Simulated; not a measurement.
# AlW2C: one candidate of a structure search

Aim: relax a trial structure of AlW2C and see where it ends.

Computed with an electronic-structure code (DFT PBE, scalar-relativistic, plane waves, PAW, unless a step's input says otherwise).

1 further run of the same task is left out (it didn't finish).

### 1 The system as given

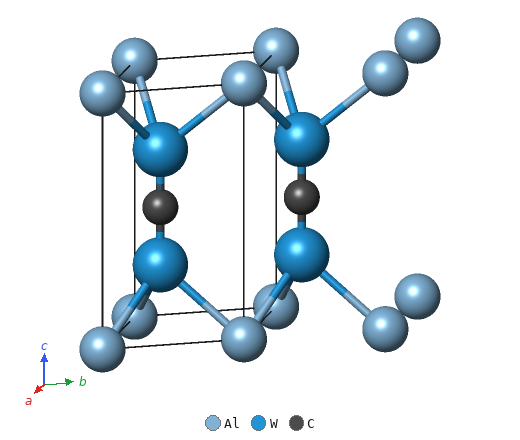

The starting structure, seen slightly off an axis (aluminium light blue, tungsten blue, carbon dark grey). 1×2×1 cells are drawn. Atoms on the faces are drawn again on the opposite ones.

As a file:

```
Al W C
1.0
     3.43457    0.00000    0.00000
    -1.71728    2.97442    0.00000
     0.00000    0.00000    6.08450
Al W C
1 2 1
Direct
  0.00000 0.00000 0.00000
  0.66667 0.33333 0.72515
  0.66667 0.33333 0.27485
  0.66667 0.33333 0.50000
```

Recipe of the guess: random cell by space group and Wyckoff sites (P-6m2, No. 187). The dimensions are guesses.

### 2 A first look at the guess

File input.yaml:

```yaml
crystal:
  lattice:
    - [3.43456939, 0.0, 0.0]
    - [-1.71728469, 2.97442434, 0.0]
    - [0.0, 0.0, 6.08450475]
  atoms:
    - { symbol: Al, position: [0.0, 0.0, 0.0] }
    - { symbol: W, position: [0.66666667, 0.33333333, 0.72514746] }
    - { symbol: W, position: [0.66666667, 0.33333333, 0.27485254] }
    - { symbol: C, position: [0.66666667, 0.33333333, 0.5] }
basis:
  ecutwfc: 420
kpoints:
  mp_grid: { grid: [6, 6, 4] }
hamiltonian:
  xc: pbe
scf:
  occupations: { method: gaussian, width: 0.1 }
  lower_state_search: "off"
output:
  forces: true
  stress: true
  eigenvalues: true
```

Started as:

```sh
$ dft run input.yaml --threads 1 --pin off --max-ram 2560MiB --backend cpu --events-out ev --progress --plain --runs-dir out
```

What it wrote (excerpt; [...] marks lines left out):

```text
Warning: RAYON_NUM_THREADS=1 ignored (pool sized by the plan → 1); use --threads N
[...]
Pseudopotentials: kind: paw
Pseudopotential: Al, paw, valence charge 3, recommended cutoff 420 eV (normal), Al.paw
Pseudopotential: W, paw, valence charge 14, recommended cutoff 420 eV (normal), W.paw
Pseudopotential: C, paw, valence charge 4, recommended cutoff 420 eV (normal), C.paw
Functional definition: PBE
[...]
Crystal: 4 atoms, lattice volume = 62.158 Å³
Basis set: ecut = 420 eV, 1185 PW (Γ), exchange–correlation on 48×48×90 points (8 copies of the dense FFT grid, shifted against one another)
Bands: 22, of which v1, the nominal top of the filled ones, is band 18 counted from 1 (17 counted from 0)
Symmetry: 12 space group operations
[...]
SCF converged after 8 iterations
Free energy (F): -21534.331786 eV
[...]
E sigma→0 (E₀):  -21534.320870 eV
Entropy (-TS):   -0.021831 eV (-5.458 meV/atom)
Fermi energy:    13.836178 eV
[...]
--- Forces (eV/Å), atoms counted from 1 ---
  atom   1  Al    -0.00000000     0.00000000     0.00000000
  atom   2  W     -0.00000000     0.00000000    47.50167933
  atom   3  W     -0.00000000     0.00000000   -47.50167933
  atom   4  C     -0.00000000     0.00000000     0.00000000
[...]
--- Stress (GPa, compression-positive) ---
       -7.055679       0.000000       0.000000
        0.000000      -7.055679       0.000000
        0.000000       0.000000     360.277245
  P = ⅓ Tr σ = 115.3886 GPa (1153.886 kbar)
--- Band table (eV; the first three rows and the last of 21) ---
[... band rows left out ...]
[...]
```

It took 3.1 s on 1 thread of Intel Xeon Platinum 8259CL at 2.50GHz (Skylake/Cascade Lake), shared host; peak memory 0.4 GiB.

The probe gives pressure 115.4 GPa, largest force 47.50 eV/Å, gap on this mesh none (metal). A cheap, loose relaxation comes first.

(Continued in part 2 of 3.)
